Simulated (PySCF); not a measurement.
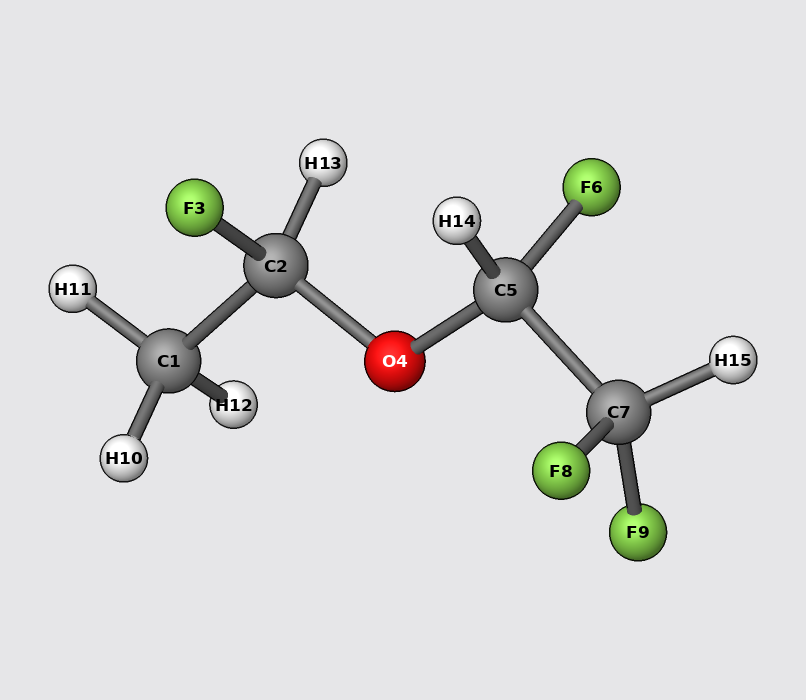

The questions are on isotropic NMR shieldings of the F atoms. Geometry: an end point of a reaction path computed with GFN2-xTB. Level of theory: GIAO PBE0/pcSseg-1 NMR shielding, non-relativistic, gas phase (PySCF 2.14.0).

Give the isotropic NMR shieldings of the F atoms atom by atom.

```
atom  σ (ppm)
  F3    333.0
  F6    344.4
  F8    318.1
  F9    330.2
```

The PBE0/pcSseg-1 NMR shielding run behind this (15 atoms in its input) took 24 s (wall time) on one thread (processor not recorded).
